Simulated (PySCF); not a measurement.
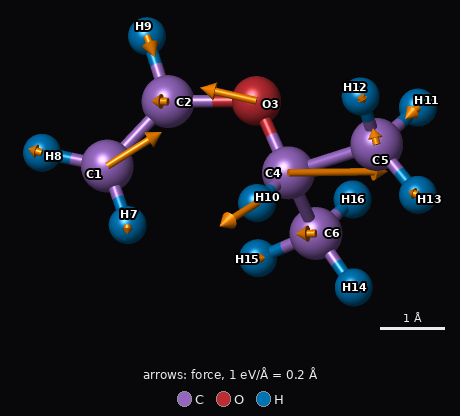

Starting geometry of C₅H₁₀O with the computed forces as orange arrows. The picture is a ball-and-stick view, seen at a tilt.

The start comes from MMFF94s. Its atoms were then displaced at random by about 0.03 Å.

Computed with PBE0-D3(BJ)/def2-SVP geometry optimisation, gas phase in PySCF 2.14.0, density-fitted response routines. 

Question: What follows when this structure is relaxed?

Answer: It isn't relaxed: the largest force vector, on C4, is 8.47 eV/Å. The final displacements follow the starting forces only in part (cosine between the two patterns 0.47). The atom that moves furthest after the best rigid fit is H14 (0.16 Å). By element the largest moves are H 0.16 Å, C 0.13 Å, O 0.08 Å. Near-neighbour distances that change, for instance: C4–H10 0.999 → 1.106 Å, C4–C5 1.602 → 1.514 Å, O3–C4 1.351 → 1.423 Å, C1–C2 1.409 → 1.339 Å. Among the angles between lasting bonds that change: O3–C4–H10 119.9° → 108.3°, C5–C4–C6 103.1° → 112.7°, C4–C5–H13 117.8° → 110.6°. Over 10 geometry steps the energy falls by 107.5 kJ/mol. The run took 69 s on 1 thread of Intel(R) Xeon(R) Platinum 8488C, on a shared host.
